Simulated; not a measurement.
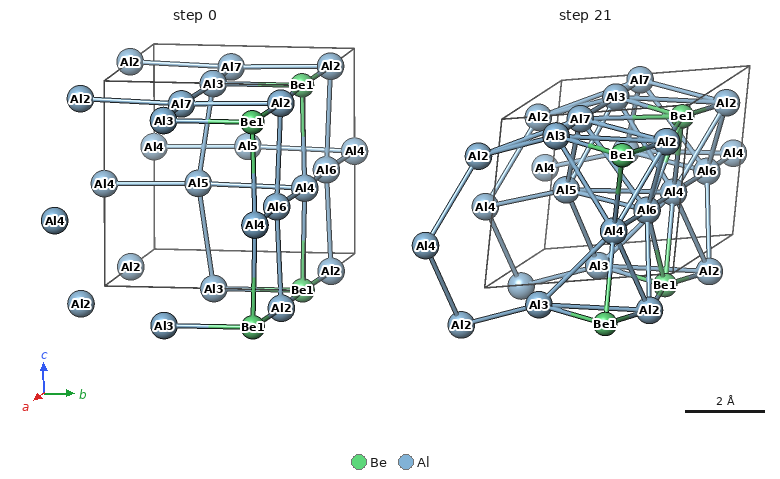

The structure of crystalline BeAl6 (a generated structure, set up in P1) (coarse preliminary run) before (left) and after (right) a relaxation, at one scale.

The picture is a ball-and-stick view of the cell of the calculation, repeated 2 × 1 × 1 with one cell outlined, seen slightly off an axis.

Theory: DFT PBE, scalar-relativistic, plane waves, PAW.

The input:
```yaml
crystal:
  lattice:
    - [5.1418935642, 0.015701477, 0.0296104023]
    - [0.015701477, 5.312195141, 0.0725419033]
    - [0.0296104023, 0.0725419033, 5.3658440449]
  atoms:
    - { symbol: Be, position: [-0.0157234652, -0.0161425275, -0.0025538466] }
    - { symbol: Al, position: [0.5045255814, 0.0070199872, 0.0044070492] }
    - { symbol: Al, position: [-0.0265091095, 0.5380090837, -0.0058659512] }
    - { symbol: Al, position: [1.0057581261, 0.0012115773, 0.5000500897] }
    - { symbol: Al, position: [1.0293538877, 0.4754298031, 0.516032197] }
    - { symbol: Al, position: [0.5061489617, -0.014756467, 0.499269674] }
    - { symbol: Al, position: [0.4964460178, 0.5092285432, -0.011339212] }
basis:
  ecutwfc: 420
kpoints:
  mp_grid: { grid: [4, 4, 4] }
hamiltonian:
  xc: pbe
scf:
  occupations: { method: gaussian, width: 0.2 }
  lower_state_search: "off"
output:
  forces: true
  stress: true
  eigenvalues: true
relax:
  adjacent_minimum: "off"
  f_tol: 0.025
  max_steps: 60
  cell: { stress_tol: 0.25 }
```

Launched with:
```bash
dft run input.yaml --threads 1 --pin off --max-ram 2048MiB --backend cpu --events-out ev --progress --plain --runs-dir out
```

Question: Describe what moved and what it gained.

Answer: Over 17 accepted moves (21 points after the start) the energy falls by 479 meV per atom. Largest force component: 1.1 eV/Å at the start, 0.0072 eV/Å at the end. The pressure goes from −0.44 to 0.02 GPa. The line search rejected the trial steps at points 12, 17, 19 of the run, counted from 0. At 1 point the geometry stayed and the basis and grid were re-selected for the new cell (energy shift of less than 0.05 meV per atom at most each time). Be1 moves most relative to the cell: 0.99 Å roughly along +a. Largest moves by element: Be 0.99 Å, Al 0.93 Å. The drawn cell changes as follows: a 5.142 → 5.447 Å (+5.9 %), b 5.313 → 4.975 Å (−6.3 %), c 5.366 → 4.464 Å (−16.8 %), α 88.4° → 77.2°, β 89.4° → 89.5°, γ 89.7° → 93.8°; the volume changes by −19.7 %. Among the contacts that change: Be1–Al6 3.823 → 2.529 Å, Be1–Al5 3.630 → 2.393 Å, Be1–Al6 (another image) 3.766 → 2.633 Å, Al5–Al7 3.692 → 2.676 Å. Bond angles that change, for instance: Al2–Al6–Al2 175.1° → 109.8°, Al7–Al2–Al7 175.9° → 116.6°, Al5–Al3–Al5 161.4° → 110.5°. The space group stays P1 (No. 1). The run took 3.1 min on 1 thread of Intel(R) Xeon(R) Platinum 8488C (Sapphire Rapids), with other jobs on the host, peak memory 0.45 GiB.
